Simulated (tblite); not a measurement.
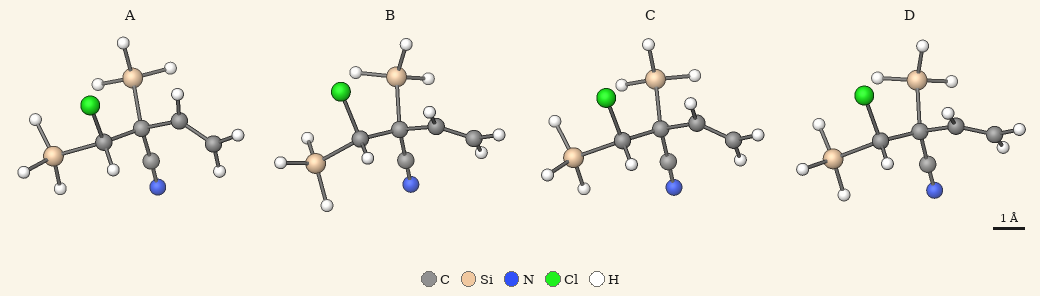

4 geometries from one relaxation of C5H10ClNSi2, in shuffled order. The picture is a ball-and-stick view, seen at a tilt.

All numbers below come from GFN2-xTB geometry optimisation, gas phase in tblite 0.8.0. 

Order the frames from highest to lowest energy.

Answer. A, C, D, B. They are steps 0, 65, 116, 184, at +0.372 eV, +0.043 eV, +0.021 eV relative to the last. The energy falls by 0.372 eV in 184 geometry steps. The atom that moves furthest after the best rigid fit is an H atom (0.96 Å). By element the largest moves are H 0.96 Å, Cl 0.79 Å, C 0.35 Å, Si 0.28 Å, N 0.24 Å. Near-neighbour distances that change, for instance: Cl–Si 3.610 → 3.034 Å, C–C 1.567 → 1.501 Å, C–C 1.490 → 1.430 Å, C–C 1.568 → 1.527 Å. Among the angles between lasting bonds that change: C–Si–H 110.4° → 105.1°, C–C–Cl 113.4° → 108.6°, Si–C–H 105.3° → 109.4°. Among other motions, groups turn about C–C by about 30°, C–C by about 25°. Cost: 3.6 s on 1 thread of Arm Neoverse N1, on a shared host.
